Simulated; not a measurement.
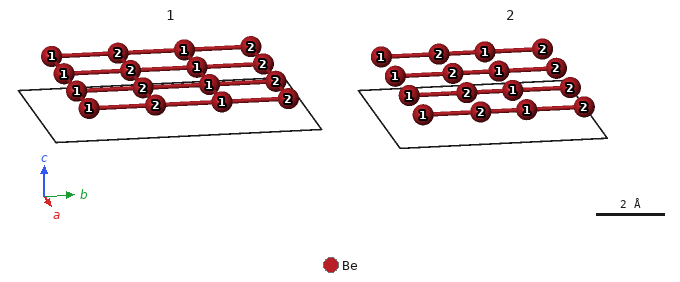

Two geometries of a free-standing layer of Be (a generated structure, set up in Pmmm) (coarse preliminary run), drawn at one scale. One is the start of a relaxation, the other its converged end. Style: ball-and-stick. Shown: the 3 × 2 repeat of the cell, outlined in the plane, without the vacuum, slightly off an axis.

Computed with DFT PBE, scalar-relativistic, plane waves, PAW. Set-up: plane-wave cutoff 420 eV; k-point mesh 8 × 6 × 1; occupations gaussian; smearing width 0.1 eV; no spin polarisation; cell and atoms relaxed; force threshold 0.04 eV/Å; at most 70 steps.

Q: Which of the two is the end point?

A: Structure 1 is the relaxed one. The largest moves relative to the cell and the layer's centre, 0.11 Å, are those of Be1 and Be2. Be2 goes within the plane. In the plane the drawn cell goes a 6.693 → 6.013 Å (−10.2 %), b 6.256 → 8.025 Å (+28.3 %). Near-neighbour distances that change, for instance: Be1–Be2 1.389 → 2.006 Å, Be1–Be2 (another image) 1.739 → 2.006 Å, Be1–Be1 2.231 → 2.004 Å. After 7 accepted moves (9 points after the start) the energy has fallen by 1960 meV per atom. Largest force component: 9.4 eV/Å at the start, 0.00018 eV/Å at the end. The SCF was repeated twice at an unchanged geometry on a basis and grid sized afresh for the cell, which shifted the energy by 3.9 meV per atom at most. The program noted that it reset the height of the cell. Cost: 23 s on 1 thread of Intel(R) Xeon(R) Processor @ 2.70GHz (shared host), peak memory 0.4 GiB.
